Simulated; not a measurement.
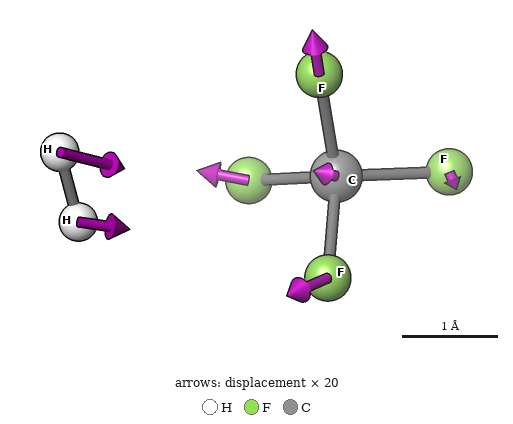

This is a relaxation of CH2F4 (coarse preliminary run). The starting structure is drawn; purple arrows show the displacements, magnified 20 times. The two geometries are superimposed by the best rigid fit.

A ball-and-stick model, seen at a tilt.

Theory: RKS PBE-D4/def2-SVP. Settings: force threshold 0.03 eV/Å; at most 250 steps.

Which element moves most?

Answer. Hydrogen: up to 0.049 Å, against 0.035 Å for fluorine.

Describe the change and its energy.

Answer. The atom that moves furthest after the best rigid fit is an H atom (0.049 Å). By element the largest moves are H 0.049 Å, F 0.035 Å, C 0.015 Å. Some distances before and after: C–F 1.314 → 1.333 Å, H–H 0.779 → 0.768 Å. The energy falls by 1.06 kcal/mol in 2 geometry steps. Largest force component: 1.1 eV/Å at the start, 0.012 eV/Å at the end. Cost: 1 s on 4 threads of AMD EPYC 9R45 96-Core, with other jobs on the host.

Limits of the set-up: the start holds two separate molecules, 2.9 Å apart at their closest, whose relative position is a soft coordinate.
